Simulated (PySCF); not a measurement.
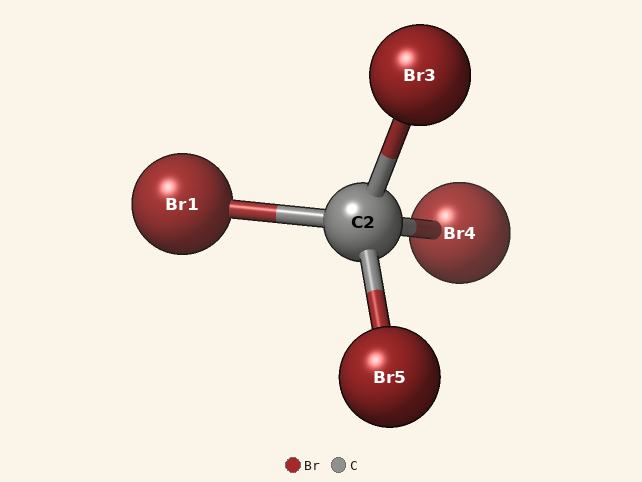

Numbered structure. The geometry was computed by an optimisation with PBE0-D3(BJ)/def2-SVP. No frequency run is at hand to confirm it as a minimum.

Give the bond lengths.

```json
{"bond": "Br1–C2", "length (Å)": "1.935", "order": "single"}
{"bond": "C2–Br3", "length (Å)": "1.935", "order": "single"}
{"bond": "C2–Br4", "length (Å)": "1.935", "order": "single"}
{"bond": "C2–Br5", "length (Å)": "1.935", "order": "single"}
```

Cost: the PBE0-D3(BJ)/def2-SVP geometry optimisation behind this (5 atoms in its input) took 44 s of wall time on one thread of Intel Xeon Platinum 8375C, with a peak memory of 0.75 GiB. The host was shared, so the time is rough.
